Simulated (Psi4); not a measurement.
# revPBE/def2-SVPD (core potential) run of CH2ClI (chloroiodomethane)

Aim: the vertical ionisation energy of CH2ClI (chloroiodomethane) at revPBE/def2-SVPD (core potential), from 2 runs. 

The results are computed with Psi4 1.11.

4 further runs of the same task are left out: 2 that didn't finish, 2 set aside as unsound or not needed.

## Step 1: The structure to begin with

CH2ClI has 5 atoms, charge 0, and is taken as a singlet. As SMILES, `ClCI`. The shape is that of a PBE0-D4/def2-TZVP optimisation.

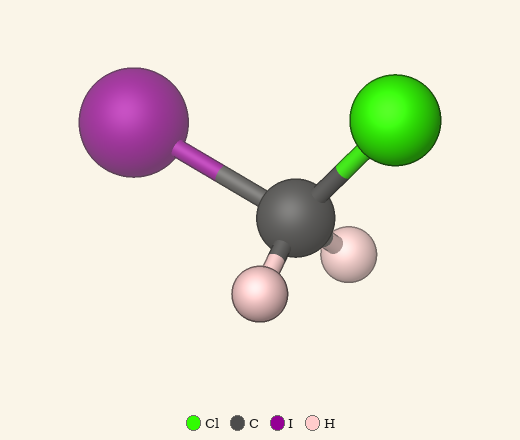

The structure, seen from a chosen angle (chlorine green, carbon dark grey, iodine purple, hydrogen pink).

## Step 2: A single-point energy at revPBE/def2-SVPD (core potential)

ch2cli.json

```json
{
  "schema_name": "qcschema_input",
  "schema_version": 1,
  "molecule": {
    "schema_name": "qcschema_molecule",
    "schema_version": 2,
    "symbols": ["Cl", "C", "I", "H", "H"],
    "geometry": [-2.8006875, 0.36615333, 1.64037676, -0.11457409, 0.19301663, -0.29307762, 2.93638873, -1.89048202, 1.3282318, 0.58727019, 2.08822296, -0.63462672, -0.60835953, -0.7569109, -2.04090421],
    "molecular_charge": 0,
    "molecular_multiplicity": 1,
    "fix_symmetry": "c1",
    "fix_com": true,
    "fix_orientation": true
  },
  "driver": "energy",
  "model": {
    "method": "revpbe",
    "basis": "def2-SVPD"
  },
  "keywords": {
    "reference": "rks",
    "puream": true,
    "e_convergence": 1e-09,
    "d_convergence": 1e-08,
    "scf_type": "pk",
    "dft_radial_points": 99,
    "dft_spherical_points": 590
  }
}
```

Started as:

```sh
$ psi4 --qcschema ch2cli.json -n 1 --memory 2200MB
```

stdout, shortened:

```text
[...]
    !!!  WARNING: ECP capability is in beta. Please check occupations closely.  !!!
[...]
  Running in c1 symmetry.
[...]
  Nuclear repulsion =  160.591349074183626
[...]
  Multiplicity = 1
[...]
  Nalpha       = 25
  Nbeta        = 25
[...]
    Number of basis functions: 98
[...]
   @RKS iter   1:  -795.39492295616901   -4.58914e-01   1.53504e-02 DIIS/ADIIS
[...]
   @RKS iter  13:  -796.98151085980658   -3.97904e-12   8.35667e-09 DIIS
[...]
    Orbital Energies [Eh]
    ---------------------
    Doubly Occupied:
       1A   -100.685167     2A    -10.016056     3A     -9.204551
       4A     -7.030763     5A     -7.018818     6A     -7.018198
       7A     -6.621103     8A     -4.692190     9A     -4.675815
      10A     -4.675313    11A     -1.827294    12A     -1.822623
      13A     -1.822210    14A     -1.808918    15A     -1.808914
      16A     -0.813662    17A     -0.676792    18A     -0.586895
      19A     -0.441986    20A     -0.417033    21A     -0.377355
      22A     -0.282325    23A     -0.279264    24A     -0.239589
      25A     -0.237395
[...]
  @RKS Final Energy:  -796.98151085980658
   => Energetics <=
    Nuclear Repulsion Energy =            160.5913490741836256
    One-Electron Energy =               -1524.9909519298892064
    Two-Electron Energy =                 623.9628078116785446
    DFT Exchange-Correlation Energy =     -56.5447158157795755
    Empirical Dispersion Energy =           0.0000000000000000
    VV10 Nonlocal Energy =                  0.0000000000000000
    Total Energy =                       -796.9815108598065763
[...]
 Multipole Moments:
 ------------------------------------------------------------------------------------
     Multipole            Electronic (a.u.)      Nuclear  (a.u.)        Total (a.u.)
 ------------------------------------------------------------------------------------
 L = 1.  Multiply by 2.5417464519 to convert [e a0] to [Debye]
 Dipole X            :        -24.9958331           25.0894969            0.0936638
 Dipole Y            :         38.7435023          -38.5480320            0.1954703
 Dipole Z            :        -57.1333051           56.6582033           -0.4751018
 Magnitude           :                                                    0.5222100
[...]
```

The result, in JSON:

```text
{
 "driver": "energy",
 "model": {
  "method": "revpbe",
  "basis": "def2-SVPD"
 },
 "success": true,
 "return_result": -796.9815108598066,
 "properties": {
  "calcinfo_nbasis": 98,
  "calcinfo_nmo": 98,
  "calcinfo_nalpha": 25,
  "calcinfo_nbeta": 25,
  "calcinfo_natom": 5,
  "nuclear_repulsion_energy": 160.59134907418363,
  "return_energy": -796.9815108598066,
  "scf_one_electron_energy": -1524.9909519298892,
  "scf_two_electron_energy": 623.9628078116785,
  "scf_xc_energy": -56.544715815779576,
  "scf_dipole_moment": [0.09366375040051977, 0.19547027890716606, -0.4751018102026947],
  "scf_total_energy": -796.9815108598066,
  "scf_iterations": 13
 }
}
```

Wall time 16 s (1 thread of AMD EPYC 7R43 (Zen 3), shared host); peak memory 1.1 GiB.

## Step 3: The doublet cation: energy and forces at U-revPBE/def2-SVPD (core potential)

input.in

```
memory 2200 MB

molecule geom {
  1 2
  Cl    -2.80068750     0.36615333     1.64037676
  C     -0.11457409     0.19301663    -0.29307762
  I      2.93638873    -1.89048202     1.32823180
  H      0.58727019     2.08822296    -0.63462672
  H     -0.60835953    -0.75691090    -2.04090421
  units bohr
  symmetry c1
}

set basis def2-SVPD
set reference uks
set puream true
set e_convergence 1e-09
set d_convergence 1e-08
set scf_type pk
set dft_radial_points 99
set dft_spherical_points 590
set maxiter 100

gradient('revpbe')
```

Started as:

```sh
$ psi4 -n 1 input.in input.out
```

input.out, shortened:

```text
[...]
    !!!  WARNING: ECP capability is in beta. Please check occupations closely.  !!!
[...]
  Running in c1 symmetry.
[...]
  Nuclear repulsion =  160.591349074183597
[...]
  Multiplicity = 2
[...]
  Nalpha       = 25
  Nbeta        = 24
[...]
    Number of basis functions: 98
[...]
   @UKS iter   1:  -794.63380475571853    3.89833e-01   1.64942e-02 DIIS/ADIIS
[...]
   @UKS iter  18:  -796.62617173346166   -2.72848e-12   4.69772e-09 DIIS
[...]
   @S^2 Observed:                7.514106522E-01
[...]
  @UKS Final Energy:  -796.62617173346166
   => Energetics <=
    Nuclear Repulsion Energy =            160.5913490741835972
    One-Electron Energy =               -1512.8661082457738303
    Two-Electron Energy =                 611.8964364422567996
    DFT Exchange-Correlation Energy =     -56.2478490041282910
    Empirical Dispersion Energy =           0.0000000000000000
    VV10 Nonlocal Energy =                  0.0000000000000000
    Total Energy =                       -796.6261717334616606
[...]
 Multipole Moments:
 ------------------------------------------------------------------------------------
     Multipole            Electronic (a.u.)      Nuclear  (a.u.)        Total (a.u.)
 ------------------------------------------------------------------------------------
 L = 1.  Multiply by 2.5417464519 to convert [e a0] to [Debye]
 Dipole X            :         52.3801403          -52.6038007           -0.2236604
 Dipole Y            :        -24.5750544           24.9717911            0.3967367
 Dipole Z            :          5.1855200           -5.7980281           -0.6125081
 Magnitude           :                                                    0.7632759
[...]
  -Total Gradient:
     Atom            X                  Y                   Z
    ------   -----------------  -----------------  -----------------
       1        0.003528500340    -0.002890622922     0.002847968227
       2        0.016207821704     0.006092611444    -0.026099891959
       3       -0.013013020223     0.005803745305    -0.000677840883
       4       -0.008634946235    -0.017051400478     0.005761421927
       5        0.001911906047     0.008047247601     0.018164921821
[...]
```

Wall time 43 s (1 thread of AMD EPYC 7R43 (Zen 3), shared host); peak memory 1.1 GiB.

## Step 4: What came out

Level: revPBE/def2-SVPD (core potential).

```
                                          quantity          value
                      singlet CH2ClI: total energy  -796.98151 Eh
                     singlet CH2ClI: dipole moment         1.33 D
                       singlet CH2ClI: HOMO energy       -6.46 eV
                       singlet CH2ClI: LUMO energy       -2.33 eV
                     singlet CH2ClI: HOMO–LUMO gap        4.13 eV
                      doublet cation: total energy  -796.62617 Eh
doublet cation: HOMO energy (highest over α and β)      -12.79 eV
 doublet cation: LUMO energy (lowest over α and β)      -12.76 eV
                              doublet cation: ⟨S²⟩          0.751
          doublet cation: largest force on an atom     1.611 eV/Å
vertical ionisation energy (to the doublet cation)       9.669 eV
```

Removing an electron at fixed nuclei costs 9.67 eV (223 kcal/mol). The negative HOMO energy of the first species, 6.46 eV, lies 3.21 eV below that difference.
